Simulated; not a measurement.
# SrMg6Zr: one candidate structure

Aim: relax SrMg6Zr from this start, ZrTiF6 type (Fm-3m, No. 225), and see where it ends.

Computed with an electronic-structure code (DFT PBE, scalar-relativistic, plane waves, PAW, unless a step's input says otherwise).

### 1 The starting structure

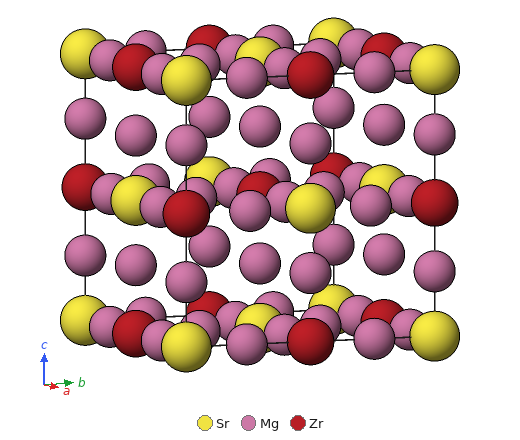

The starting structure, seen slightly off an axis (strontium yellow, magnesium pink, zirconium red). Atoms on the faces are drawn again on the opposite ones. The cell drawn here is the conventional one.

Coordinates:

```cif
data_structure
_symmetry_space_group_name_H-M 'P 1'
_symmetry_Int_Tables_number 1
_cell_length_a 6.9687
_cell_length_b 6.9687
_cell_length_c 6.9687
_cell_angle_alpha 60.000
_cell_angle_beta 60.000
_cell_angle_gamma 60.000
_cell_volume 239.29
loop_
_atom_site_label
_atom_site_type_symbol
_atom_site_fract_x
_atom_site_fract_y
_atom_site_fract_z
_atom_site_occupancy
Sr1 Sr 0.00000 0.00000 0.00000 1
Mg1 Mg 0.24318 0.24318 0.75682 1
Mg2 Mg 0.75682 0.75682 0.24318 1
Mg3 Mg 0.75682 0.24318 0.24318 1
Mg4 Mg 0.24318 0.75682 0.75682 1
Mg5 Mg 0.24318 0.75682 0.24318 1
Mg6 Mg 0.75682 0.24318 0.75682 1
Zr1 Zr 0.50000 0.50000 0.50000 1
```

### 2 Quick check of gap, pressure and forces

File input.yaml:

```yaml
crystal:
  lattice:
    - [0.0, 4.9275801781, 4.9275801781]
    - [4.9275801781, 0.0, 4.9275801781]
    - [4.9275801781, 4.9275801781, 0.0]
  atoms:
    - { symbol: Sr, position: [0.0, 0.0, 0.0] }
    - { symbol: Mg, position: [0.24318, 0.24318, 0.75682] }
    - { symbol: Mg, position: [0.75682, 0.75682, 0.24318] }
    - { symbol: Mg, position: [0.75682, 0.24318, 0.24318] }
    - { symbol: Mg, position: [0.24318, 0.75682, 0.75682] }
    - { symbol: Mg, position: [0.24318, 0.75682, 0.24318] }
    - { symbol: Mg, position: [0.75682, 0.24318, 0.75682] }
    - { symbol: Zr, position: [0.5, 0.5, 0.5] }
basis:
  ecutwfc: 420
kpoints:
  mp_grid: { grid: [4, 4, 4] }
hamiltonian:
  xc: pbe
scf:
  occupations: { method: gaussian, width: 0.1 }
  lower_state_search: "off"
output:
  forces: true
  stress: true
  eigenvalues: true
```

Command:

```console
$ dft run input.yaml --threads 1 --pin off --max-ram 2560MiB --backend cpu --events-out ev --progress --plain --runs-dir out
```

Standard output (excerpt; [...] marks lines left out):

```text
Warning: RAYON_NUM_THREADS=1 ignored (pool sized by the plan → 1); use --threads N
[...]
Pseudopotentials: kind: paw
Pseudopotential: Sr, paw, valence charge 10, recommended cutoff 420 eV (normal), Sr.paw
Pseudopotential: Mg, paw, valence charge 10, recommended cutoff 420 eV (normal), Mg.paw
Pseudopotential: Zr, paw, valence charge 12, recommended cutoff 420 eV (normal), Zr.paw
Functional definition: PBE
[...]
Crystal: 8 atoms, lattice volume = 239.294 Å³
Basis set: ecut = 420 eV, 4645 PW (Γ), exchange–correlation on 96×96×96 points (8 copies of the dense FFT grid, shifted against one another)
Bands: 50, of which v1, the nominal top of the filled ones, is band 41 counted from 1 (40 counted from 0)
[...]
Entropy (-TS):   -0.085080 eV (-10.635 meV/atom)
Fermi energy:    4.462972 eV
[...]
--- Forces (eV/Å), atoms counted from 1 ---
  atom   1  Sr    -0.00000000    -0.00000000    -0.00000000
  atom   2  Mg    -0.00000000     0.00000000     1.83290767
  atom   3  Mg     0.00000000     0.00000000    -1.83290767
  atom   4  Mg     1.83290767     0.00000000    -0.00000000
  atom   5  Mg    -1.83290767    -0.00000000    -0.00000000
  atom   6  Mg    -0.00000000     1.83290767    -0.00000000
  atom   7  Mg     0.00000000    -1.83290767    -0.00000000
  atom   8  Zr     0.00000000     0.00000000    -0.00000000
[...]
--- Stress (GPa, compression-positive) ---
       17.305582       0.000000      -0.000000
        0.000000      17.305582      -0.000000
       -0.000000       0.000000      17.305582
  P = ⅓ Tr σ = 17.3056 GPa (173.056 kbar)
--- Band table (eV; the first three rows and the last of 8) ---
[...]
```

Run time: 4.4 s. Hardware: 1 thread of Intel Xeon Platinum 8488C (Sapphire Rapids), shared host; peak memory 0.55 GiB.

The probe gives pressure 17.3 GPa, largest force 1.83 eV/Å, gap on this mesh none (metal). With stress or forces this large, a rough relaxation on a coarse mesh goes ahead of the careful one.

(Continued in part 2 of 3.)
